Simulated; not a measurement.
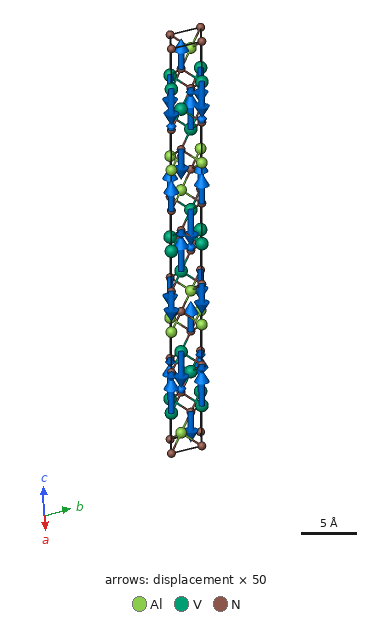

A relaxation of a crystal of Al$_{2}$V$_{3}$N$_{5}$ (a generated structure, set up in R-3m) (coarse preliminary run). The starting structure is drawn; blue arrows show the displacements (the part carried along by the change of the cell is left out), magnified 50 times.

A ball-and-stick model of the conventional cell (3 times the calculation's cell), seen from a free direction. Lengths and directions refer to the drawn axes.

The calculation used DFT PBE, scalar-relativistic, plane waves, PAW. Set-up: plane-wave cutoff 420 eV; k-point mesh 6 × 6 × 6; occupations gaussian; smearing width 0.1 eV; collinear spin; cell and atoms relaxed; force threshold 0.04 eV/Å; at most 70 steps.

Q: What did the optimiser do to the structure, and how much energy did it gain?

A: After 7 accepted moves (9 points after the start) the energy has fallen by 731 meV per atom. The largest force component goes from 0.56 to 0.0061 eV/Å. Pressure: −42.38 GPa at the start and 0.05 GPa at the end. The SCF was repeated twice at an unchanged geometry on a basis and grid sized afresh for the cell, which shifted the energy by 3.0 meV per atom at most. The largest moves relative to the cell, 0.072 Å, are those of V atoms. Largest moves by element: V 0.072 Å, N 0.060 Å, Al 0.011 Å. Cell: a = b 3.276 → 2.897 Å (−11.6 %), c 40.118 → 35.671 Å (−11.1 %). Volume −30.5 %. Near-neighbour distances that change, for instance: V–V 3.276 → 2.849 Å, V–V 3.276 → 2.897 Å, N–V 2.316 → 2.021 Å, Al–N 2.316 → 2.024 Å. Bond angles that change, for instance: N–V–N 90.0° → 85.6°, V–N–V 90.0° → 85.6°, N–V–N 180.0° → 175.8°. The space group stays R-3m (No. 166). The program noted that the starting moments weren't kept. The run may lie on a higher electronic state than the lowest, so the end point isn't shown to be the ground-state structure. The run took 5.9 min on 4 threads of Intel(R) Xeon(R) Processor @ 2.50GHz (Skylake/Cascade Lake), on a shared host, peak memory 1.3 GiB.
